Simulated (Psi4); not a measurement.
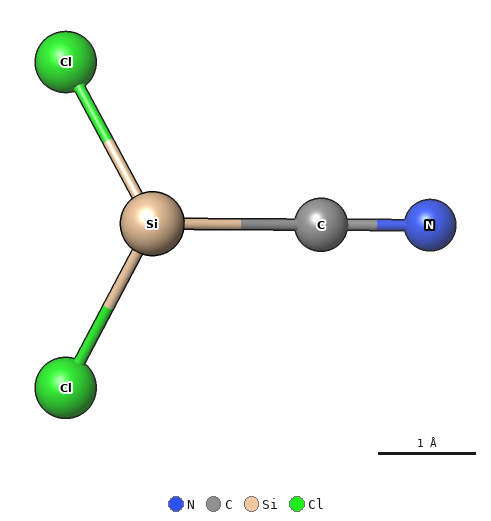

*The structure as given in the input (ball-and-stick view, seen on its broad side).*

Bond lengths as drawn: Cl–Si 2.03 Å, C–N 1.15 Å and C–Si 1.84 Å.

## Single-point calculation, with input and output: CCl2NSi

System: CCl2NSi, multiplicity 2.
Method: SCAN/cc-pVTZ, UKS (Psi4 1.11).

The geometry comes from this level: PBE0-D4/def2-TZVP.

### Input (ccl2nsi.inp)
```
memory 1600 mb

molecule m {
  0 2
  N      1.201600    -1.321300     1.493500
  C      0.679800    -0.711000     0.665600
  Si    -0.019800     0.182100    -0.779800
  Cl    -1.952900    -0.397300    -0.997900
  Cl     0.141100     2.173800    -0.422800
  symmetry c1
}

set {
  basis                cc-pVTZ
  reference            uks
  puream               true
  scf_type             df
  dft_radial_points    99
  dft_spherical_points 590
  maxiter              100
}

energy('scan')
```

Run on 1 thread of AMD EPYC (Zen 3), 24 GiB of memory available, shared host.

Command:
```bash
psi4 -n 1 ccl2nsi.inp ccl2nsi.out
```

### Log
```
Psi4 1.11 release

   => Loading Basis Set <=

    Name: CC-PVTZ
    Role: ORBITAL
    Keyword: BASIS

         ---------------------------------------------------------
                                   SCF
                              UKS Reference
                        1 Threads,   1525 MiB Core
         ---------------------------------------------------------

  ==> Geometry <==

    Molecular point group: c1
    Full point group: C1

    Geometry (in Angstrom), charge = 0, multiplicity = 2:

       Center              X                  Y                   Z               Mass
    ------------   -----------------  -----------------  -----------------  -----------------
         N            1.515734420317    -1.645567651153     1.837243171978    14.003074004430
         C            0.993934420317    -1.035267651153     1.009343171978    12.000000000000
         SI           0.294334420317    -0.142167651153    -0.436056828022    27.976926534650
         CL          -1.638765579683    -0.721567651153    -0.654156828022    34.968852682000
         CL           0.455234420317     1.849532348847    -0.079056828022    34.968852682000

  Running in c1 symmetry.

  Rotational constants: A =      0.08061  B =      0.07707  C =      0.04155 [cm^-1]
  Rotational constants: A =   2416.69966  B =   2310.36912  C =   1245.73887 [MHz]
  Nuclear repulsion =  295.386725315522369

  Charge       = 0
  Multiplicity = 2
  Electrons    = 61
  Nalpha       = 31
  Nbeta        = 30

  ==> Algorithm <==

  SCF Algorithm Type is DF.
  DIIS enabled.
  MOM disabled.
  Fractional occupation disabled.
  Guess Type is SAD.
  Energy threshold   = 1.00e-06
  Density threshold  = 1.00e-06
  Integral threshold = 1.00e-12

  ==> Primary Basis <==

  Basis Set: CC-PVTZ
    Blend: CC-PVTZ
    Number of shells: 56
    Number of basis functions: 162
    Number of Cartesian functions: 187
    Spherical Harmonics?: true
    Max angular momentum: 3

  ==> DFT Potential <==

   => LibXC <=

    Version 7.1.2

   => Composite Functional: SCAN <=

    Deriv               =              1
    GGA                 =           TRUE
    Meta                =           TRUE

    Exchange Hybrid     =          FALSE
    MP2 Hybrid          =          FALSE

   => Exchange Functionals <=

    1.0000   XC_MGGA_X_SCAN

   => Correlation Functionals <=

    1.0000   XC_MGGA_C_SCAN

   => LibXC Density Thresholds  <==

    XC_MGGA_C_SCAN:  1.00E-15
    XC_MGGA_X_SCAN:  1.00E-15

   => Molecular Quadrature <=

    Radial Scheme          =       TREUTLER
    Pruning Scheme         =           NONE
    Nuclear Scheme         =       TREUTLER

    Blocking Scheme        =         OCTREE
    BS radius alpha        =              1
    Pruning alpha          =              1
    Radial Points          =             99
    Spherical Points       =            590
    Total Points           =         274772
    Total Blocks           =           2089
    Max Points             =            256
    Max Functions          =            162
    Weights Tolerance      =       1.00E-15

   => Loading Basis Set <=

    Name: (CC-PVTZ AUX)
    Role: JKFIT
    Keyword: DF_BASIS_SCF

  ==> Integral Setup <==

  DFHelper Memory: AOs need 0.108 GiB; user supplied 0.108 GiB.
  SCF_SUBTYPE=INCORE selected. In-core MEM_DF algorithm will be used.
  Using in-core AOs.

  ==> MemDFJK: Density-Fitted J/K Matrices <==

    J tasked:                   Yes
    K tasked:                    No
    wK tasked:                   No
    Memory [MiB]:               110
    Algorithm:                 Core
    Schwarz Cutoff:           1E-12
    Mask sparsity (%):       1.3413
    Fitting Condition:        1E-10

   => Auxiliary Basis Set <=

  Basis Set: (CC-PVTZ AUX)
    Blend: CC-PVTZ-JKFIT
    Number of shells: 161
    Number of basis functions: 521
    Number of Cartesian functions: 627
    Spherical Harmonics?: true
    Max angular momentum: 4

  Cached 33.4% of DFT collocation blocks in 0.796 [GiB].

  Minimum eigenvalue in the overlap matrix is 1.0268881831E-03.
  Reciprocal condition number of the overlap matrix is 2.1206531607E-04.
    Using symmetric orthogonalization.

  ==> Pre-Iterations <==

  SCF Guess: Superposition of Atomic Densities via on-the-fly atomic UHF (no occupation information).

   -------------------------
    Irrep   Nso     Nmo
   -------------------------
     A        162     162
   -------------------------
    Total     162     162
   -------------------------

  ==> Iterations <==

                           Total Energy        Delta E     RMS |[F,P]|

   @DF-UKS iter SAD: -1302.56613267267153   -1.30257e+03   0.00000e+00
   @DF-UKS iter   1: -1302.64579010769125   -7.96574e-02   4.63439e-03 ADIIS/DIIS
   @DF-UKS iter   2: -1300.47610492086915    2.16969e+00   1.11263e-02 ADIIS/DIIS
   @DF-UKS iter   3: -1302.79428095779940   -2.31818e+00   3.15095e-03 ADIIS/DIIS
   @DF-UKS iter   4: -1302.87657634190077   -8.22954e-02   2.19412e-03 ADIIS/DIIS
   @DF-UKS iter   5: -1302.92933361498604   -5.27573e-02   5.24083e-04 ADIIS/DIIS
   @DF-UKS iter   6: -1302.93283880474678   -3.50519e-03   1.32509e-04 ADIIS/DIIS
   @DF-UKS iter   7: -1302.93305869545475   -2.19891e-04   5.13492e-05 DIIS
   @DF-UKS iter   8: -1302.93309335471758   -3.46593e-05   2.50588e-05 DIIS
   @DF-UKS iter   9: -1302.93310298666961   -9.63195e-06   7.63768e-06 DIIS
   @DF-UKS iter  10: -1302.93310411833954   -1.13167e-06   2.85211e-06 DIIS
   @DF-UKS iter  11: -1302.93310436384695   -2.45507e-07   1.50449e-06 DIIS
   @DF-UKS iter  12: -1302.93310444859299   -8.47460e-08   5.88371e-07 DIIS
  Energy and wave function converged.

  ==> Post-Iterations <==

   Electrons on quadrature grid:
      Nalpha   =   31.0000004394 ; deviation = 4.394e-07
      Nbeta    =   30.0000004541 ; deviation = 4.541e-07
      Ntotal   =   61.0000008935 ; deviation = 8.935e-07

   @Spin Contamination Metric:   3.976639980E-03
   @S^2 Expected:                7.500000000E-01
   @S^2 Observed:                7.539766400E-01
   @S   Expected:                5.000000000E-01
   @S   Observed:                5.000000000E-01

    Orbital Energies [Eh]
    ---------------------

    Alpha Occupied:

       1A   -101.288765     2A   -101.288763     3A    -65.976713
       4A    -14.189101     5A    -10.083466     6A     -9.411993
       7A     -9.411992     8A     -7.156235     9A     -7.156234
      10A     -7.150816    11A     -7.150814    12A     -7.150099
      13A     -7.150098    14A     -5.319143    15A     -3.664140
      16A     -3.663081    17A     -3.661908    18A     -0.899825
      19A     -0.847571    20A     -0.824301    21A     -0.584747
      22A     -0.464154    23A     -0.428018    24A     -0.385866
      25A     -0.364546    26A     -0.357319    27A     -0.353144
      28A     -0.340856    29A     -0.337991    30A     -0.330802
      31A     -0.246434

    Alpha Virtual:

      32A     -0.081332    33A     -0.078789    34A      0.008372
      35A      0.015994    36A      0.033053    37A      0.084041
      38A      0.136635    39A      0.149936    40A      0.152182
      41A      0.198817    42A      0.204636    43A      0.227128
      44A      0.231328    45A      0.296368    46A      0.303856
      47A      0.307551    48A      0.321093    49A      0.342486
      50A      0.358672    51A      0.359317    52A      0.365339
      53A      0.378982    54A      0.404880    55A      0.421527
      56A      0.441380    57A      0.465118    58A      0.492927
      59A      0.503660    60A      0.535356    61A      0.547200
      62A      0.566290    63A      0.584979    64A      0.606791
      65A      0.617377    66A      0.636537    67A      0.653291
      68A      0.695505    69A      0.729711    70A      0.764692
      71A      0.840272    72A      0.907215    73A      0.910034
      74A      0.938876    75A      0.992128    76A      1.003883
      77A      1.017055    78A      1.025581    79A      1.052366
      80A      1.088663    81A      1.133533    82A      1.141496
      83A      1.152861    84A      1.211115    85A      1.275835
      86A      1.293466    87A      1.360111    88A      1.375727
      89A      1.421051    90A      1.434466    91A      1.753316
      92A      1.779996    93A      1.863448    94A      1.899224
      95A      1.908317    96A      1.916288    97A      1.925196
      98A      1.956128    99A      1.972972   100A      1.989498
     101A      1.989555   102A      2.006781   103A      2.013513
     104A      2.036917   105A      2.044509   106A      2.065791
     107A      2.067440   108A      2.067499   109A      2.070157
     110A      2.116822   111A      2.128577   112A      2.153019
     113A      2.192359   114A      2.196072   115A      2.232587
     116A      2.236113   117A      2.257623   118A      2.263826
     119A      2.298546   120A      2.307518   121A      2.312966
     122A      2.388259   123A      2.490817   124A      2.512597
     125A      2.557433   126A      2.567667   127A      2.609803
     128A      2.616472   129A      2.730382   130A      2.768941
     131A      2.913469   132A      2.946430   133A      2.964131
     134A      2.977318   135A      3.024188   136A      3.047814
     137A      3.064502   138A      3.268531   139A      3.285780
     140A      3.337076   141A      3.435130   142A      3.554978
     143A      3.557735   144A      3.578955   145A      4.066099
     146A      4.067333   147A      4.217780   148A      4.389873
     149A      4.555924   150A      4.563961   151A      4.708383
     152A      4.713994   153A      4.965089   154A      5.041116
     155A      5.051486   156A      5.134704   157A      5.613751
     158A      5.797379   159A      5.810893   160A      5.812867
     161A      6.804204   162A     14.727272

    Beta Occupied:

       1A   -101.287744     2A   -101.287742     3A    -65.974779
       4A    -14.187122     5A    -10.083556     6A     -9.411206
       7A     -9.411204     8A     -7.154634     9A     -7.154633
      10A     -7.149687    11A     -7.149686    12A     -7.149312
      13A     -7.149311    14A     -5.315885    15A     -3.659296
      16A     -3.658442    17A     -3.656187    18A     -0.896510
      19A     -0.843013    20A     -0.819877    21A     -0.572609
      22A     -0.457166    23A     -0.423657    24A     -0.372457
      25A     -0.362233    26A     -0.354539    27A     -0.348582
      28A     -0.337104    29A     -0.334164    30A     -0.328788

    Beta Virtual:

      31A     -0.159579    32A     -0.071088    33A     -0.061188
      34A      0.022508    35A      0.037017    36A      0.061155
      37A      0.090179    38A      0.140372    39A      0.154000
      40A      0.172490    41A      0.208920    42A      0.231903
      43A      0.233032    44A      0.252746    45A      0.304336
      46A      0.307041    47A      0.313330    48A      0.331087
      49A      0.348066    50A      0.364512    51A      0.369371
      52A      0.372079    53A      0.388187    54A      0.409358
      55A      0.425072    56A      0.453242    57A      0.478181
      58A      0.503765    59A      0.505890    60A      0.542825
      61A      0.555609    62A      0.572301    63A      0.594537
      64A      0.625901    65A      0.633142    66A      0.654312
      67A      0.661618    68A      0.701831    69A      0.740387
      70A      0.781117    71A      0.847667    72A      0.915231
      73A      0.927594    74A      0.955392    75A      1.012366
      76A      1.024069    77A      1.036770    78A      1.044657
      79A      1.078120    80A      1.116190    81A      1.147939
      82A      1.153443    83A      1.170672    84A      1.234727
      85A      1.303222    86A      1.309030    87A      1.379286
      88A      1.390420    89A      1.444491    90A      1.445590
      91A      1.764647    92A      1.785337    93A      1.867944
      94A      1.903380    95A      1.916177    96A      1.921440
      97A      1.930582    98A      1.962469    99A      1.982776
     100A      1.996181   101A      1.997561   102A      2.014219
     103A      2.022448   104A      2.047821   105A      2.049378
     106A      2.072582   107A      2.073566   108A      2.075640
     109A      2.076426   110A      2.129317   111A      2.140121
     112A      2.161517   113A      2.202908   114A      2.208777
     115A      2.238138   116A      2.240529   117A      2.270788
     118A      2.270870   119A      2.303642   120A      2.317684
     121A      2.319834   122A      2.397305   123A      2.501431
     124A      2.527998   125A      2.573438   126A      2.583856
     127A      2.622951   128A      2.627015   129A      2.738174
     130A      2.780581   131A      2.921526   132A      2.953999
     133A      2.972292   134A      2.987473   135A      3.033535
     136A      3.056633   137A      3.075708   138A      3.279015
     139A      3.291935   140A      3.344438   141A      3.447340
     142A      3.562700   143A      3.573861   144A      3.585927
     145A      4.072604   146A      4.073763   147A      4.224534
     148A      4.397993   149A      4.565086   150A      4.572456
     151A      4.714541   152A      4.720587   153A      4.971204
     154A      5.048965   155A      5.051384   156A      5.140560
     157A      5.620024   158A      5.803067   159A      5.814136
     160A      5.821992   161A      6.808314   162A     14.731982

    Final Occupation by Irrep:
              A
    DOCC [    30 ]
    SOCC [     1 ]
    NA   [    31 ]
    NB   [    30 ]

  @DF-UKS Final Energy: -1302.93310444859299

   => Energetics <=

    Nuclear Repulsion Energy =            295.3867253155223693
    One-Electron Energy =               -2384.7028582389689291
    Two-Electron Energy =                 876.1879867798822943
    DFT Exchange-Correlation Energy =     -89.8049583050285491
    Empirical Dispersion Energy =           0.0000000000000000
    VV10 Nonlocal Energy =                  0.0000000000000000
    Total Energy =                      -1302.9331044485929851

  UHF NO Occupations:
  HONO-2 :   29  A 1.9997409
  HONO-1 :   30  A 1.9986889
  HONO-0 :   31  A 1.0000000
  LUNO+0 :   32  A 0.0013111
  LUNO+1 :   33  A 0.0002591
  LUNO+2 :   34  A 0.0001576
  LUNO+3 :   35  A 0.0000919

Computation Completed

Properties will be evaluated at   0.000000,   0.000000,   0.000000 [a0]

Properties computed using the SCF density matrix

 Multipole Moments:

 ------------------------------------------------------------------------------------
     Multipole            Electronic (a.u.)      Nuclear  (a.u.)        Total (a.u.)
 ------------------------------------------------------------------------------------

 L = 1.  Multiply by 2.5417464519 to convert [e a0] to [Debye]
 Dipole X            :         -1.4110563            1.0854580           -0.3255983
 Dipole Y            :          1.4841876           -1.0308961            0.4532915
 Dipole Z            :         -1.4971660            0.6563652           -0.8408008
 Magnitude           :                                                    1.0091747

 ------------------------------------------------------------------------------------

	total time  =         90 seconds =       1.50 minutes

    Psi4 run time: 0:01:29.98
```

### Results in brief

```tsv
quantity	value
outcome	converged
total energy	−1302.933104 hartree
basis functions	162
⟨S²⟩	0.754
dipole moment	2.57 D
wall time	92 s
peak memory	1.2 GiB
```
